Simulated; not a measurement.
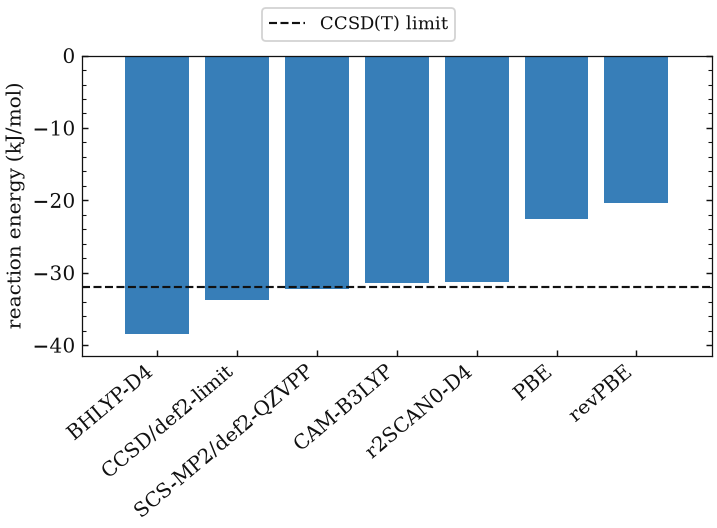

Electronic reaction energy of CH₂BClS (ClB1CS1) + GaNH₄ ([NH2][GaH2]) → CH₅BGaNS ([GaH2][NH]B1CS1) + HCl (Cl) (SMILES in brackets) at several levels (functionals in def2-TZVPP unless a basis is named), isolated molecules at PBE0-D4 triple-zeta geometries, minima by their frequencies, no zero-point or thermal terms. The line is frozen-core CCSD(T) at the basis limit (MP2 extrapolated from triple and quadruple zeta, plus CCSD(T) less MP2 in a smaller set). No dispersion term is added to CAM-B3LYP, PBE and revPBE. The distance of SCS-MP2/def2-QZVPP to the limit includes basis error.

> Which level comes closest to the line (CCSD(T) limit), and which misses most?

Closest SCS-MP2/def2-QZVPP (−32.3 kJ/mol), against −32.0 kJ/mol; farthest revPBE (−20.3 kJ/mol).

> What do zero-point energy and temperature add?

Zero-point change −6.4 kJ/mol; at 298.15 K and 1 bar the CCSD(T) limit plus thermal terms gives an enthalpy of reaction of −36.3 and a free energy of −31.0 kJ/mol (harmonic PBE0-D4 modes, ideal gas).

Note: no scalar relativity up to krypton; outer-core shells are correlated without core-valence functions, which makes the correlated values less sure; one conformer of each flexible molecule.
